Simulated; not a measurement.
# Work function of Y(0001) under Te

PBE in the unnamed code; the work function is that of the covered face.

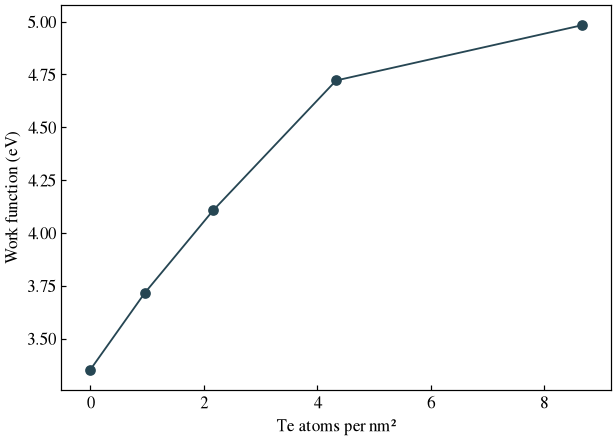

The clean face has 3.35 eV. With Te the work function rises to 4.98 eV at 8.7 per nm², the densest layer that was run. Te was placed in hcp hollows in every run. Whether layers this dense form on the real surface, or with other sites, isn't tested.

```
Te per nm²  work function (eV)
      0.00                3.35
      0.96                3.72
      2.17                4.11
      4.33                4.72
      8.67                4.98
```

Unless a measurement is named, the values are calculated.

Measured cost of this study's runs, whether or not they are used above (unnamed code, PBE, cutoff 420 eV), all on 4 threads of Arm Neoverse V1, shared host:

| run | formula | atoms | k-mesh | wall time |
| --- | --- | --- | --- | --- |
| relaxation of atoms | Y | 4 | 10×10×1 | 8 s |
| relaxation of atoms | Y36Te | 37 | 4×4×1 | 12 min |
| relaxation of atoms and DOS | Y16Te | 17 | 5×5×1 | 3.2 min |
| relaxation of atoms and DOS | Y8Te | 18 | 5×5×1 | 5.6 min |
| relaxation of atoms | Y4Te | 5 | 10×10×1 | 26 s |
